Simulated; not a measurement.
# Layer-resolved density of states of 1T-SnCl₂ monolayer

The density of states of 1T-SnCl₂ monolayer, projected onto the atoms of each layer (PBE-D3(BJ), 18 × 18 k-points in the plane). Symbols along the top name the layers, the dashed line is the valence edge. The brightest or darkest 1 % of values share one colour.

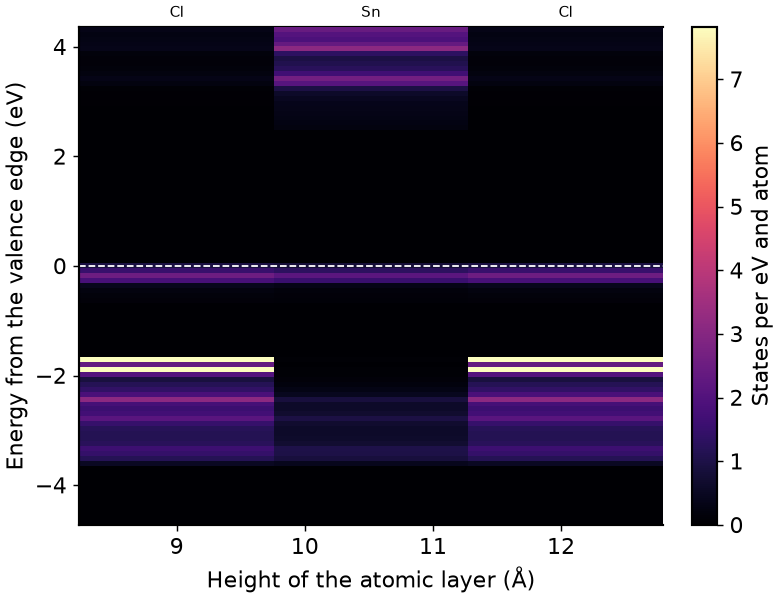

On this mesh of k-points the gap is 2.42 eV, and no layer has states in it. In the top 1 eV of the valence band the Cl layers at 9.0 and 12.0 Å have the most states per atom (0.64 per eV), in the lowest 1 eV of the conduction band the Sn layer at 10.5 Å (0.54). Only some of the empty bands were computed, so the map stops below the last of them and may lack states near its top. Spin–orbit coupling is left out. Whether such a sheet can be made isn't tested here.

Measured cost: 13 s on 2 threads of Intel Xeon Platinum 8488C (Sapphire Rapids), shared host (SCF, bands and DOS, PBE-D3(BJ), SnCl2, 3 atoms, k-mesh 18×18×1, cutoff 420 eV).
